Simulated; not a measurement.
# NO on Fe(100): change of the work function, part 2 of 6

Aim: the work function of Fe(100) at several coverages of NO (hollow site), and the dipole that each adsorbate carries.

Plane-wave DFT, PBE, built-in PAW (the session's first sound run).

So far: Starting point; The clean slab.

### 2. The clean slab (continued)

Running mean over 1.435 Å of the planar mean; the ramp of the sawtooth is left out. Electron's electrostatic potential energy less the Fermi level against z:

| z (Å) | electron's electrostatic potential energy less the Fermi level (eV) |
| --- | --- |
| 3 | 3.83 |
| 4 | 3.83 |
| 5 | 3.83 |
| 6 | 3.79 |
| 7 | 3.41 |
| 8 | -0.871 |
| 9 | -9.01 |
| 10 | -9.60 |
| 11 | -9.71 |
| 12 | -9.56 |
| 13 | -9.63 |
| 14 | -10.5 |
| 15 | -7.06 |
| 16 | 1.87 |
| 17 | 3.68 |
| 18 | 3.84 |
| 19 | 3.85 |
| 20 | 3.86 |

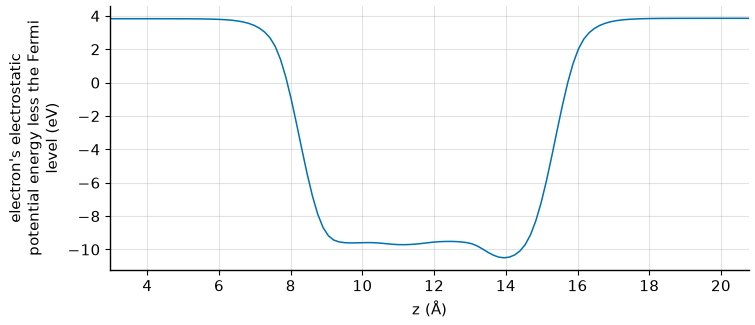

Electron's electrostatic potential energy less the Fermi level, plotted against z.

Site moment by atom:

| atom | site moment (μB) |
| --- | --- |
| Fe1 | 2.97 |
| Fe2 | 2.38 |
| Fe3 | 2.50 |
| Fe4 | 2.31 |
| Fe5 | 2.92 |

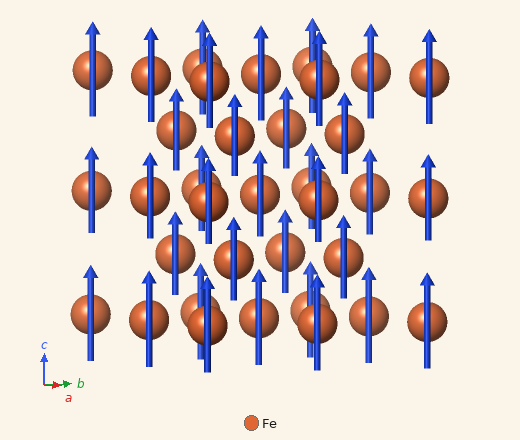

Site moment as arrows, the longest 2.97 μB. Up and down stand for the sign. Arrows give size and sign along the axis of quantisation, drawn up and down the page. 2×2×1 cells are drawn. Some periodic images of atoms are drawn too.

The relaxation took 3 steps and lowered the energy by 0.021 eV; the largest force on the free atoms ends at 0.017 eV/Å.

The work function of the upper face is 3.86 eV.

### 3. The covered slab, k-mesh 5×5×1, coverage 0.25 ML

System of this step: NO/Fe(100). The cell holds 22 atoms: 20 Fe, 1 N and 1 O. Its edges and angles: a = 5.740 Å, b = 5.740 Å, c = 25.316 Å, α = 90.0°, β = 90.0°, γ = 90.0°. Vacuum lies along c.

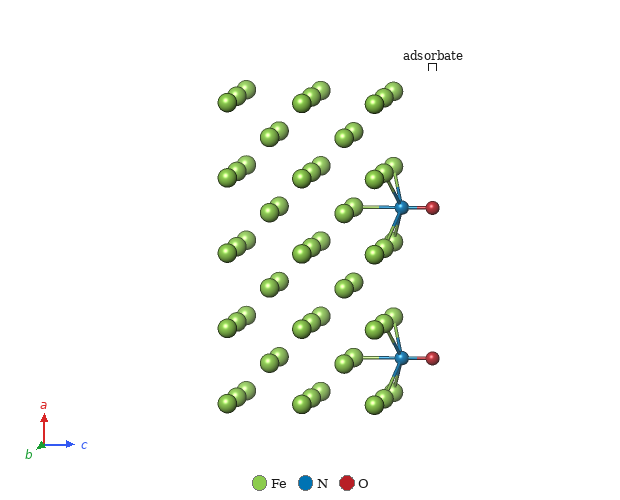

The cell of this step (iron green, nitrogen blue, oxygen red). Bonds to atoms that aren't drawn are left out. 2×1×1 cells are drawn. Some periodic images of atoms are drawn too.

The clean slab as it ended is repeated in the plane and the adsorbate is set on one face; the cell's size fixes the coverage, and the k-mesh shrinks with it to keep the sampling density about even. Adsorbate and upper layers relax, since the dipole depends on the height.

input.yaml

```yaml
crystal:
  lattice:
    - [5.74, 0.0, 0.0]
    - [0.0, 5.74, 0.0]
    - [0.0, 0.0, 25.3155260767]
  atoms:
    - { symbol: Fe, position: [0.0, 0.0, 0.3555130544], spin: 2.97 }
    - { symbol: Fe, position: [0.25, 0.25, 0.4121976359], spin: 2.38 }
    - { symbol: Fe, position: [0.0, 0.0, 0.4682046933], spin: 2.5 }
    - { symbol: Fe, position: [0.25, 0.25, 0.5250364817], spin: 2.31 }
    - { symbol: Fe, position: [0.0, 0.0, 0.5781245087], spin: 2.92 }
    - { symbol: Fe, position: [0.0, 0.5, 0.3555130544], spin: 2.97 }
    - { symbol: Fe, position: [0.25, 0.75, 0.4121976359], spin: 2.38 }
    - { symbol: Fe, position: [0.0, 0.5, 0.4682046933], spin: 2.5 }
    - { symbol: Fe, position: [0.25, 0.75, 0.5250364817], spin: 2.31 }
    - { symbol: Fe, position: [0.0, 0.5, 0.5781245087], spin: 2.92 }
    - { symbol: Fe, position: [0.5, 0.0, 0.3555130544], spin: 2.97 }
    - { symbol: Fe, position: [0.75, 0.25, 0.4121976359], spin: 2.38 }
    - { symbol: Fe, position: [0.5, 0.0, 0.4682046933], spin: 2.5 }
    - { symbol: Fe, position: [0.75, 0.25, 0.5250364817], spin: 2.31 }
    - { symbol: Fe, position: [0.5, 0.0, 0.5781245087], spin: 2.92 }
    - { symbol: Fe, position: [0.5, 0.5, 0.3555130544], spin: 2.97 }
    - { symbol: Fe, position: [0.75, 0.75, 0.4121976359], spin: 2.38 }
    - { symbol: Fe, position: [0.5, 0.5, 0.4682046933], spin: 2.5 }
    - { symbol: Fe, position: [0.75, 0.75, 0.5250364817], spin: 2.31 }
    - { symbol: Fe, position: [0.5, 0.5, 0.5781245087], spin: 2.92 }
    - { symbol: "N", position: [0.25, 0.25, 0.597875234] }
    - { symbol: O, position: [0.25, 0.25, 0.6444869456] }
magnetization:
  spin_polarized: true
kpoints:
  mp_grid: { grid: [5, 5, 1] }
hamiltonian:
  xc: pbe
scf:
  occupations: { method: fermi_dirac, width: 0.1 }
  convergence: { dr2_threshold: 1.0e-08 }
efield:
  axis: 3
  dipole_correction: true
  ramp_position: 0.97
  ramp_width: 0.06
relax:
  f_tol: 0.02
  max_steps: 60
  constraints: [{ sites: [0, 1, 5, 6, 10, 11, 15, 16] }]
output:
  bader: true
  dos: { projected: true, e_range: [-8, 4] }
  write_potential: true
  write_density: true
  volumetric_format: npy
  elf: true
```

Started as:

```
$ dft run input.yaml --threads 4 --pin off --max-ram 12288MiB --backend cpu --events-out ev --progress --plain --runs-dir out
```

Numbers of over 12 decimals in the logs are rounded to 6 here.

What it wrote:

```text
[...]
Crystal: 22 atoms, lattice volume = 834.086 Å³
Basis set: ecut = 420 eV, 16377 PW (Γ), exchange–correlation on 80×80×360 points (8 copies of the dense FFT grid, shifted against one another)
Bands: 230, of which v1, the nominal top of the filled ones, is band 166 counted from 1 (165 counted from 0)
Symmetry: 8 space group operations
k-points: 6 of 25
[...]
Starting moments: Σ|m| = 52.32 μB on 20 of 22 sites
[...]
SCF iter   1: F=—  HF=-90546.943707 eV  |F-HF|=—  |Δ(HF+E_count)|=         —  Δρ=4.10e-2 (↑1.64e-2 ↓4.10e-2)  dr2=5.41e1  dr2_m=2.96e0  M=51.206 μB ∫|m|=52.047 μB  β_m=1.00  ethr=3.10e-3  p=-0.000 e·Å  D=-9.11e-7 V/Å  ΔV_dip=0.00 eV  dr2_dipole=2.48e-1  V_vac-E_F(+/−)=7.31/7.31 eV  ⟨swp⟩=10.0  Hψ=14497  notcnv=0  defer=172
[...]
SCF iter  17: F=-90549.112071 eV  HF=-90549.112071 eV  |F-HF|=3.99e-9  |Δ(HF+E_count)|=   1.60e-8  Δρ=3.06e-7 (↑2.86e-7 ↓3.06e-7)  dr2=5.97e-9  dr2_m=2.09e-10  M=51.036 μB ∫|m|=53.844 μB  ethr=2.35e-12  p=-0.129 e·Å  D=-2.81e-2 V/Å  ΔV_dip=0.71 eV  dr2_dipole=1.72e-9  V_vac-E_F(+/−)=4.54/3.83 eV  ⟨swp⟩=16.0  Hψ=21619  notcnv=0
SCF 1 converged in 17 iterations: F = -90549.112071 eV  dr2 = 5.97e-9
[...]
relax step   1: F+E_penalty+E_count = -90549.11207107 eV  Δ(F+E_penalty+E_count) = +0.000e0 eV  max|allowed force component| = 7.406e0 eV/Å  Δτ_max = 0.0000 Å  (17 SCF iters, accepted)
[...]
SCF iter  13: F=-90549.520673 eV  HF=-90549.520673 eV  |F-HF|=7.49e-9  |Δ(HF+E_count)|=   2.63e-9  Δρ=2.16e-7 (↑1.56e-7 ↓2.16e-7)  dr2=7.62e-10  dr2_m=5.89e-11  M=51.142 μB ∫|m|=53.948 μB  ethr=2.88e-12  p=-0.173 e·Å  D=-3.76e-2 V/Å  ΔV_dip=0.95 eV  dr2_dipole=6.97e-12  V_vac-E_F(+/−)=4.79/3.83 eV  ⟨swp⟩=13.5  Hψ=17984  notcnv=0
SCF 2 converged in 13 iterations: F = -90549.520673 eV  dr2 = 7.62e-10
[...]
relax step   2: F+E_penalty+E_count = -90549.52067319 eV  Δ(F+E_penalty+E_count) = -4.086e-1 eV  max|allowed force component| = 2.689e0 eV/Å  Δτ_max = 0.0966 Å  (13 SCF iters, accepted)
SCF iter   1: F=—  HF=-90549.677567 eV  |F-HF|=—  |Δ(HF+E_count)|=         —  Δρ=3.84e-3 (↑3.69e-3 ↓3.84e-3)  dr2=3.31e-1  dr2_m=3.11e-2  M=51.323 μB ∫|m|=54.056 μB  β_m=1.00  ethr=2.00e-3  p=-0.173 e·Å  D=-3.76e-2 V/Å  ΔV_dip=0.95 eV  dr2_dipole=8.84e-2  V_vac-E_F(+/−)=4.83/3.88 eV  ⟨swp⟩=3.9  Hψ=5291  notcnv=0  defer=266
[...]
SCF iter  13: F=-90549.682120 eV  HF=-90549.682120 eV  |F-HF|=4.53e-9  |Δ(HF+E_count)|=   1.14e-8  Δρ=5.24e-7 (↑3.53e-7 ↓5.24e-7)  dr2=5.22e-9  dr2_m=3.60e-10  M=51.279 μB ∫|m|=54.106 μB  ethr=1.79e-12  p=-0.209 e·Å  D=-4.53e-2 V/Å  ΔV_dip=1.15 eV  dr2_dipole=3.38e-10  V_vac-E_F(+/−)=4.98/3.83 eV  ⟨swp⟩=13.7  Hψ=18414  notcnv=0
SCF 3 converged in 13 iterations: F = -90549.682120 eV  dr2 = 5.22e-9
[...]
relax step   3: F+E_penalty+E_count = -90549.68211995 eV  Δ(F+E_penalty+E_count) = -1.614e-1 eV  max|allowed force component| = 6.905e-1 eV/Å  Δτ_max = 0.0982 Å  (13 SCF iters, accepted)
[...]
relax step   4: F+E_penalty+E_count = -90549.73918685 eV  Δ(F+E_penalty+E_count) = -5.707e-2 eV  max|allowed force component| = 4.810e-1 eV/Å  Δτ_max = 0.0680 Å  (13 SCF iters, accepted)
[...]
relax step   5: F+E_penalty+E_count = -90549.83402215 eV  Δ(F+E_penalty+E_count) = -9.484e-2 eV  max|allowed force component| = 6.249e-1 eV/Å  Δτ_max = 0.1555 Å  (12 SCF iters, accepted)
[...]
relax step   6: F+E_penalty+E_count = -90549.81963505 eV  Δ(F+E_penalty+E_count) = +1.439e-2 eV  max|allowed force component| = 4.355e-1 eV/Å  Δτ_max = 0.1831 Å  (12 SCF iters, rejected (line search))
[...]
relax step   7: F+E_penalty+E_count = -90549.88457287 eV  Δ(F+E_penalty+E_count) = -5.055e-2 eV  max|allowed force component| = 2.214e-1 eV/Å  Δτ_max = 0.0900 Å  (13 SCF iters, accepted)
[...]
relax step   8: F+E_penalty+E_count = -90549.89296415 eV  Δ(F+E_penalty+E_count) = -8.391e-3 eV  max|allowed force component| = 6.122e-2 eV/Å  Δτ_max = 0.0629 Å  (13 SCF iters, accepted)
SCF iter   1: F=—  HF=-90549.893425 eV  |F-HF|=—  |Δ(HF+E_count)|=         —  Δρ=3.99e-4 (↑3.04e-4 ↓3.99e-4)  dr2=1.10e-3  dr2_m=6.38e-4  M=50.671 μB ∫|m|=53.911 μB  β_m=1.00  ethr=3.97e-6  p=-0.255 e·Å  D=-5.53e-2 V/Å  ΔV_dip=1.40 eV  dr2_dipole=6.58e-5  V_vac-E_F(+/−)=5.25/3.85 eV  ⟨swp⟩=2.6  Hψ=5117  notcnv=0  defer=275
[...]
SCF iter  10: F=-90549.893360 eV  HF=-90549.893360 eV  |F-HF|=3.49e-9  |Δ(HF+E_count)|=   2.97e-9  Δρ=3.90e-7 (↑2.49e-7 ↓3.90e-7)  dr2=3.78e-9  dr2_m=1.26e-10  M=50.664 μB ∫|m|=53.902 μB  ethr=1.89e-12  p=-0.254 e·Å  D=-5.52e-2 V/Å  ΔV_dip=1.40 eV  dr2_dipole=1.15e-10  V_vac-E_F(+/−)=5.25/3.85 eV  ⟨swp⟩=9.2  Hψ=17637  notcnv=0
SCF 9 converged in 10 iterations: F = -90549.893360 eV  dr2 = 3.78e-9
relax step   9: F+E_penalty+E_count = -90549.89336037 eV  Δ(F+E_penalty+E_count) = -3.962e-4 eV  max|allowed force component| = 1.199e-2 eV/Å  Δτ_max = 0.0076 Å  (10 SCF iters, accepted)
NSCF: frozen V_eff on 6 k-points
[...]
SCF converged after 10 iterations
Magnetization: 50.6640 μB (190.8320 up, 140.1680 down)
Absolute magnetization: 53.9043 μB (∫|ρ↑−ρ↓|, with the PAW one-centre terms)
[...]
Per-site moments (μB) at R_I (Å): [(2.964245, 1.025266), (2.431236, 1.025266), (2.409980, 0.996612), (2.216223, 0.996612), (2.480267, 0.846281), (2.964245, 1.025266), (2.379388, 1.023526), (2.409980, 0.996612), (2.418427, 1.016606), (2.480267, 0.846281), (2.964245, 1.025266), (2.379388, 1.023526), (2.409980, 0.996612), (2.418427, 1.016606), (2.480267, 0.846281), (2.964245, 1.025266), (2.330630, 1.009742), (2.409980, 0.996612), (2.404123, 1.034384), (2.480267, 0.846281), (-0.110590, 0.525570), (-0.131544, 0.525570)]
Free energy (F): -90549.893360 eV
[...]
Internal energy: -90549.187408 eV  (E = F + TS)
E sigma→0 (E₀):  -90549.540384 eV
Entropy (-TS):   -0.705953 eV (-32.089 meV/atom)
Fermi energy:    2.142892 eV
Dipole field:    D = -0.055193 V/Å  (p = -0.254411 e·Å, saw-weighted, corrected)
Work function:   Φ+ = 5.2466 eV   Φ− = 3.8493 eV
[...]
--- Forces (eV/Å), atoms counted from 1 ---
  atom   1  Fe     0.03750361     0.03750361     0.44380528
  atom   2  Fe     0.00000000     0.00000000    -0.54500973
  atom   3  Fe     0.00266017     0.00266017    -0.01009951
  atom   4  Fe     0.00000000     0.00000000     0.00725830
  atom   5  Fe     0.00127879     0.00127879     0.01198741
  atom   6  Fe     0.03750361    -0.03750361     0.44380528
  atom   7  Fe    -0.00000000     0.00000000    -0.39700092
  atom   8  Fe     0.00266017    -0.00266017    -0.01009951
  atom   9  Fe    -0.00000000     0.00000000    -0.00607222
  atom  10  Fe     0.00127879    -0.00127879     0.01198741
  atom  11  Fe    -0.03750361     0.03750361     0.44380528
  atom  12  Fe     0.00000000     0.00000000    -0.39700092
  atom  13  Fe    -0.00266017     0.00266017    -0.01009951
  atom  14  Fe     0.00000000     0.00000000    -0.00607222
  atom  15  Fe    -0.00127879     0.00127879     0.01198741
  atom  16  Fe    -0.03750361    -0.03750361     0.44380528
  atom  17  Fe    -0.00000000     0.00000000    -0.42952118
  atom  18  Fe    -0.00266017    -0.00266017    -0.01009951
  atom  19  Fe    -0.00000000     0.00000000    -0.00844247
  atom  20  Fe    -0.00127879    -0.00127879     0.01198741
  atom  21  N      0.00000000     0.00000000     0.00329442
  atom  22  O      0.00000000     0.00000000    -0.00418767
  max |Σ_I F_I| component: 1.81e-5 eV/Å
--- Band table (eV; the first three rows and the last of 12) ---
  k-point 0 ↑: bands = [... 162 lower, 0.8783, 0.8783, 0.9007, 0.9532, 1.0295, 1.0504, 1.1205, 1.1456, ... 60 higher]
  k-point 1 ↑: bands = [... 162 lower, 0.8309, 0.8744, 0.8871, 0.9227, 0.9694, 1.0262, 1.0486, 1.0592, ... 60 higher]
  k-point 2 ↑: bands = [... 162 lower, 0.7853, 0.8300, 0.8445, 0.8556, 0.8675, 0.8943, 0.9410, 0.9718, ... 60 higher]
  k-point 5 ↓: bands = [... 162 lower, 3.5048, 3.5076, 3.5122, 3.5800, 3.6154, 3.6316, 3.6332, 3.6748, ... 60 higher]
--- Relaxed structure (9 steps of the walk, 8 accepted, 0 SCFs on fresh bases) ---
  F+E_penalty+E_count = -90549.89336037 eV   max|allowed force component| = 1.199e-2 eV/Å
  atoms:
    - { symbol: Fe, position: [0.0, 0.0, 0.355513] }
    - { symbol: Fe, position: [0.25, 0.25, 0.412198] }
    - { symbol: Fe, position: [-0.00499902, -0.00499902, 0.468570] }
    - { symbol: Fe, position: [0.25, 0.25, 0.517787] }
    - { symbol: Fe, position: [0.022121, 0.022121, 0.580231] }
    - { symbol: Fe, position: [0.0, 0.5, 0.355513] }
    - { symbol: Fe, position: [0.25, 0.750000, 0.412198] }
    - { symbol: Fe, position: [-0.00499902, 0.504999, 0.468570] }
    - { symbol: Fe, position: [0.25, 0.750000, 0.525453] }
    - { symbol: Fe, position: [0.022121, 0.477879, 0.580231] }
    - { symbol: Fe, position: [0.5, 0.0, 0.355513] }
    - { symbol: Fe, position: [0.750000, 0.25, 0.412198] }
    - { symbol: Fe, position: [0.504999, -0.00499902, 0.468570] }
    - { symbol: Fe, position: [0.750000, 0.25, 0.525453] }
    - { symbol: Fe, position: [0.477879, 0.022121, 0.580231] }
    - { symbol: Fe, position: [0.5, 0.5, 0.355513] }
    - { symbol: Fe, position: [0.750000, 0.750000, 0.412198] }
    - { symbol: Fe, position: [0.504999, 0.504999, 0.468570] }
    - { symbol: Fe, position: [0.750000, 0.750000, 0.528901] }
    - { symbol: Fe, position: [0.477879, 0.477879, 0.580231] }
    - { symbol: N, position: [0.25, 0.25, 0.615278] }
    - { symbol: O, position: [0.25, 0.25, 0.665607] }
--- Bader charges: 22 sites ---
  site symbol  charge [e]  shift [e]    m [muB]
     0     Fe      0.0554     0.0001     3.0985
     1     Fe     -0.0376     0.0001     2.3713
     2     Fe      0.0183     0.0001     2.3736
     3     Fe      0.0231     0.0003     2.1664
     4     Fe      0.2635     0.0001     2.6659
     5     Fe      0.0554     0.0001     3.0985
     6     Fe     -0.0639     0.0001     2.3214
     7     Fe      0.0184     0.0001     2.3736
     8     Fe     -0.0343     0.0001     2.3676
     9     Fe      0.2635     0.0001     2.6659
    10     Fe      0.0554     0.0001     3.0985
    11     Fe     -0.0639     0.0001     2.3214
    12     Fe      0.0183     0.0001     2.3736
    13     Fe     -0.0343     0.0001     2.3676
    14     Fe      0.2635     0.0001     2.6659
    15     Fe      0.0554     0.0001     3.0985
    16     Fe     -0.0825     0.0000     2.2731
    17     Fe      0.0183     0.0001     2.3736
    18     Fe     -0.0810     0.0001     2.3559
    19     Fe      0.2635     0.0001     2.6659
    20      N     -0.5068     0.0062    -0.2057
    21      O     -0.4678     0.0050    -0.2267
  estimated error of the sums over rays = 5.2e-4 e
```

The job ended after 13 min (4 threads of Intel Xeon 6975P-C (Granite Rapids), shared host; peak memory 5.1 GiB).

Step by step:

| step | energy less that of the first step (eV) | largest force component (eV/Å) |
| --- | --- | --- |
| 1 | 0.0000 | 7.4061 |
| 2 | -0.4086 | 2.6886 |
| 3 | -0.5700 | 0.6905 |
| 4 | -0.6271 | 0.4810 |
| 5 | -0.7220 | 0.6249 |
| 6 | -0.7076 | 0.4355 |
| 7 | -0.7725 | 0.2214 |
| 8 | -0.7809 | 0.0612 |
| 9 | -0.7813 | 0.0120 |

Relaxation step 6 was tried and not accepted.

Forces are held to the 8 operations that the run works with; a distortion that breaks them can't arise in this run.

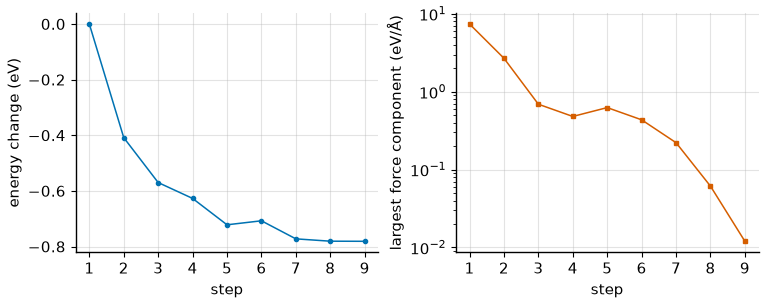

Energy and largest force along the relaxation.

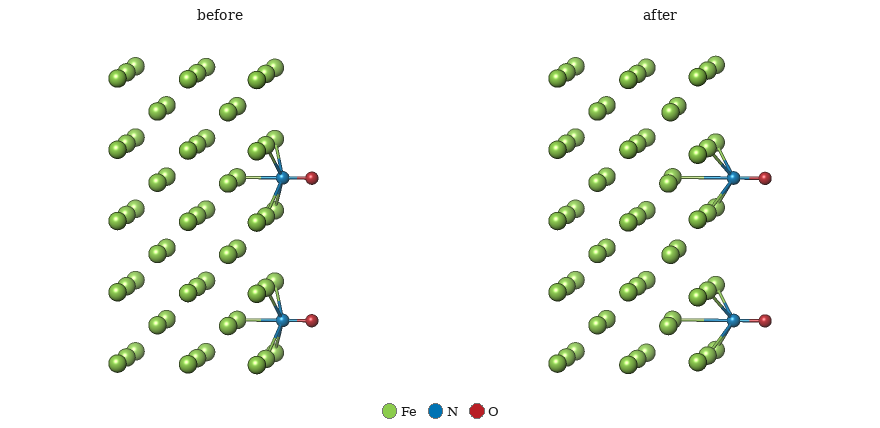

Before and after, at one scale. Bonds to atoms that aren't drawn are left out.

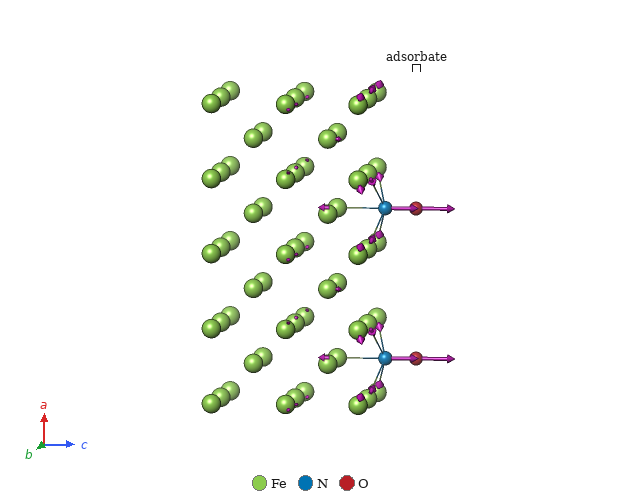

Displacements in the relaxation, exaggerated; the longest in the cell stands for 0.53 Å. Bonds to atoms that aren't drawn are left out. 2×1×1 cells are drawn. Some periodic images of atoms are drawn too.

The atoms that moved most (Å):

| atom | dx | dy | dz | length |
| --- | --- | --- | --- | --- |
| O22 | 0.000 | 0.000 | 0.535 | 0.535 |
| N21 | 0.000 | 0.000 | 0.441 | 0.441 |
| Fe5 | 0.127 | 0.127 | 0.053 | 0.187 |
| Fe10 | 0.127 | -0.127 | 0.053 | 0.187 |
| Fe15 | -0.127 | 0.127 | 0.053 | 0.187 |
| Fe20 | -0.127 | -0.127 | 0.053 | 0.187 |
| Fe4 | 0.000 | 0.000 | -0.184 | 0.184 |
| Fe19 | 0.000 | 0.000 | 0.098 | 0.098 |

Final coordinates:

```
Fe N O
1.0
     5.74000    0.00000    0.00000
     0.00000    5.74000    0.00000
     0.00000    0.00000   25.31553
Fe N O
20 1 1
Direct
  0.00000 0.00000 0.35551
  0.25000 0.25000 0.41220
  0.99500 0.99500 0.46857
  0.25000 0.25000 0.51779
  0.02212 0.02212 0.58023
  0.00000 0.50000 0.35551
  0.25000 0.75000 0.41220
  0.99500 0.50500 0.46857
  0.25000 0.75000 0.52545
  0.02212 0.47788 0.58023
  0.50000 0.00000 0.35551
  0.75000 0.25000 0.41220
  0.50500 0.99500 0.46857
  0.75000 0.25000 0.52545
  0.47788 0.02212 0.58023
  0.50000 0.50000 0.35551
  0.75000 0.75000 0.41220
  0.50500 0.50500 0.46857
  0.75000 0.75000 0.52890
  0.47788 0.47788 0.58023
  0.25000 0.25000 0.61528
  0.25000 0.25000 0.66561
```

Numbers from this step:

```yaml
energy_at_zero_smearing: -90549.5404 eV
total_moment: 50.66 μB
work_function_upper_face: 5.247 eV
work_function_lower_face: 3.849 eV
dipole_along_the_normal: -0.2544 e·Å
step_between_the_vacuum_levels: 1.397 eV
```

Running mean over 1.435 Å of the planar mean; the ramp of the sawtooth is left out. Table of electron's electrostatic potential energy less the Fermi level by z:

| z (Å) | electron's electrostatic potential energy less the Fermi level (eV) |
| --- | --- |
| 4 | 3.85 |
| 6 | 3.81 |
| 8 | -0.867 |
| 10 | -9.59 |
| 12 | -9.72 |
| 14 | -9.81 |
| 16 | 0.0775 |
| 18 | 5.01 |
| 20 | 5.25 |
| 22 | 5.25 |

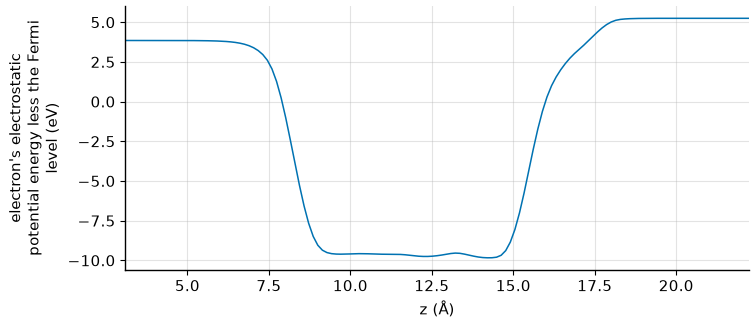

Electron's electrostatic potential energy less the Fermi level, plotted against z.

(Continued in part 3 of 6.)

[Logs are printed without paths, hosts, clocks, repeated set-up lines and the standing remarks that a program may print on its own settings, such as how far it seeks lower states.]

[Hosts, paths, dates, database ids (printed as entryN), source tags and the programs' standing remarks are cut or masked in the printed files.]

[Maps of the electrostatic potential energy from the program leave out the sawtooth potential of an applied field or a dipole correction, so their vacuum need not be flat; planar profiles and work functions include it.]
